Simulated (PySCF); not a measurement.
Geometry relaxation of CH4OZn (charge +2)

- system: CH4OZn, charge +2
- method: PBE0-D3(BJ)/def2-SVP geometry optimisation, gas phase (PySCF 2.14.0)

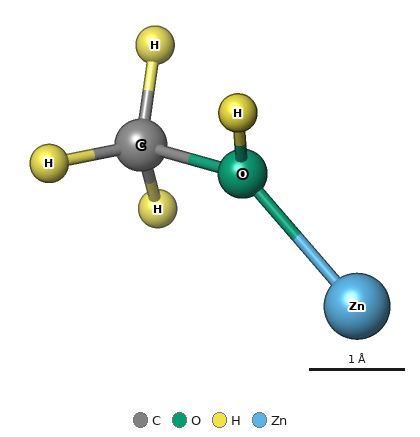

The starting structure (ball-and-stick view, seen at a tilt). Sticks mark near contacts. Bond lengths as drawn: C–H 1.10 to 1.11 Å, C–O 1.52 Å, H–O 0.98 Å and O–Zn 1.86 Å.

Input file:
```
{"job": {"xc": "PBE0", "basis": "def2-SVP", "d3": "d3bj", "grid": 1, "kind": "geom"}, "charge": 2, "multiplicity": 1}
C     -0.415635    -0.019308     0.010761
O      0.991978    -0.402276    -0.411187
H     -0.499812    -0.258216     1.087767
H     -1.109037    -0.616932    -0.607588
H     -0.507569     1.061301    -0.213196
H      1.646089     0.176795     0.035133
Zn     1.600750    -1.805618    -1.466947
```

The first line tells a small driver script what to run in PySCF; the rest is the geometry in Å.

Hardware: 1 CPU thread, shared host.

Launched with:
```bash
OMP_NUM_THREADS=1 python <driver script> task.json out
```

Log:
```
step   0  E = -1893.59888285  max force = 0.005864
step   1  E = -1893.56279506  max force = 0.150163
step   2  E = -1893.59130044  max force = 0.063869
step   3  E = -1893.59764758  max force = 0.026409
step   4  E = -1893.59890786  max force = 0.008308
step   5  E = -1893.59904418  max force = 0.000676
step   6  E = -1893.59904617  max force = 0.000155
optimisation converged
```

Trajectory as extended XYZ (Å, eV, eV/Å), 7 frames, from step=0 to step=6:
```
7
Properties=species:S:1:pos:R:3:forces:R:3 step=0 energy=-51527.45017
C    -0.4156   -0.0193    0.0108   -0.1822   0.0271   0.0165
O     0.9920   -0.4023   -0.4112    0.0039   0.0207   0.0164
H    -0.4998   -0.2582    1.0878    0.0086   0.0695  -0.3015
H    -1.1090   -0.6169   -0.6076    0.1634   0.1864   0.1955
H    -0.5076    1.0613   -0.2132    0.0116  -0.3009   0.0752
H     1.6461    0.1768    0.0351   -0.0016  -0.0032  -0.0080
Zn    1.6007   -1.8056   -1.4669   -0.0037   0.0004   0.0059
7
Properties=species:S:1:pos:R:3:forces:R:3 step=1 energy=-51526.46817
C    -0.3960    0.0318    0.0011    2.0266  -7.7217   2.2004
O     0.9533   -0.4409   -0.4950    2.1820   3.1603   1.3457
H    -0.3456    0.1566    1.0295    0.4474   0.1747   2.4724
H    -1.0911   -0.7469   -0.2306   -0.6368  -0.7513  -0.2326
H    -0.6410    0.8219   -0.4356   -1.8720   7.7180  -4.6208
H     1.6618    0.3285   -0.1861   -2.0701  -2.6074  -1.1599
Zn    1.5687   -2.0175   -1.2525   -0.0771   0.0275  -0.0050
7
Properties=species:S:1:pos:R:3:forces:R:3 step=2 energy=-51527.24384
C    -0.4028    0.0052    0.0118    0.5264  -3.0004   0.3329
O     0.9765   -0.4159   -0.4534    1.1896   1.5020   0.9214
H    -0.4190   -0.0604    1.0785    0.1388  -0.1242   1.0766
H    -1.1105   -0.6836   -0.4263   -0.3275  -0.4082  -0.2414
H    -0.5743    0.9489   -0.3289   -0.3129   3.2843  -1.2905
H     1.6607    0.2468   -0.0637   -1.1722  -1.2719  -0.7992
Zn    1.5773   -1.9061   -1.3847   -0.0423   0.0184   0.0002
7
Properties=species:S:1:pos:R:3:forces:R:3 step=3 energy=-51527.41656
C    -0.4086   -0.0098    0.0122    0.1866  -1.1320   0.0769
O     0.9872   -0.4065   -0.4287    0.4459   0.5751   0.4139
H    -0.4657   -0.1774    1.0832    0.0504  -0.0901   0.4211
H    -1.1121   -0.6378   -0.5285   -0.1600  -0.2353  -0.1692
H    -0.5376    1.0083   -0.2608   -0.0235   1.3580  -0.3828
H     1.6541    0.2029   -0.0036   -0.4812  -0.4776  -0.3573
Zn    1.5897   -1.8442   -1.4393   -0.0182   0.0020  -0.0026
7
Properties=species:S:1:pos:R:3:forces:R:3 step=4 energy=-51527.45085
C    -0.4130   -0.0174    0.0105    0.0749  -0.3189   0.0573
O     0.9917   -0.4029   -0.4158    0.0602   0.1364   0.1041
H    -0.4916   -0.2358    1.0801    0.0208  -0.0296   0.0976
H    -1.1097   -0.6145   -0.5810   -0.0623  -0.1121  -0.0844
H    -0.5178    1.0381   -0.2239    0.0198   0.4272  -0.0877
H     1.6488    0.1828    0.0253   -0.1084  -0.0958  -0.0835
Zn    1.5983   -1.8145   -1.4604   -0.0050  -0.0073  -0.0035
7
Properties=species:S:1:pos:R:3:forces:R:3 step=5 energy=-51527.45456
C    -0.4137   -0.0190    0.0115   -0.0146   0.0003  -0.0164
O     0.9899   -0.4017   -0.4143    0.0348   0.0153   0.0119
H    -0.4888   -0.2394    1.0837   -0.0050   0.0039   0.0021
H    -1.1087   -0.6216   -0.5841    0.0003   0.0015   0.0061
H    -0.5134    1.0488   -0.2260    0.0014  -0.0025   0.0154
H     1.6460    0.1822    0.0236   -0.0170  -0.0091  -0.0154
Zn    1.5953   -1.8136   -1.4597    0.0001  -0.0094  -0.0037
7
Properties=species:S:1:pos:R:3:forces:R:3 step=6 energy=-51527.45461
C    -0.4136   -0.0190    0.0117   -0.0080   0.0006  -0.0036
O     0.9904   -0.4018   -0.4150    0.0034   0.0004   0.0009
H    -0.4889   -0.2398    1.0839    0.0013  -0.0005   0.0003
H    -1.1094   -0.6207   -0.5836    0.0026   0.0008  -0.0005
H    -0.5131    1.0493   -0.2234    0.0042  -0.0019   0.0066
H     1.6464    0.1828    0.0210   -0.0017   0.0041  -0.0046
Zn    1.5948   -1.8151   -1.4599   -0.0019  -0.0034   0.0008
```

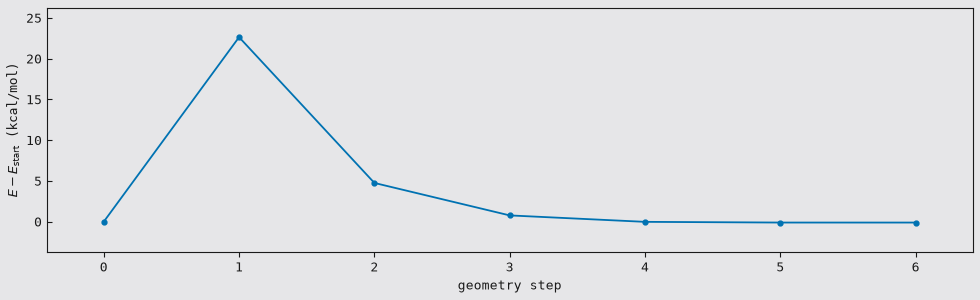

Progress of the relaxation, step by step (steps are counted from 0). After 6 geometry steps the energy has fallen by 0.10 kcal/mol. Largest force component: 0.3 eV/Å at the start, 0.008 eV/Å at the end. The atom that moves furthest after the best rigid fit is H3 (0.011 Å). Largest moves by element: H 0.011 Å, Zn 0.002 Å, C 0.002 Å, O 0.001 Å. Distances before and after: C1–H3 1.106 → 1.097 Å, C1–H4 1.105 → 1.096 Å. (Atoms are counted from 1 in the order of the input.)

Results in brief:

```tsv
quantity	value
outcome	converged
total energy	−1893.599046 hartree
point group	C1
wall time	15 s
peak memory	0.5 GiB
```

Hardware used: one thread of AMD EPYC 7B13. The machine was shared with other jobs.
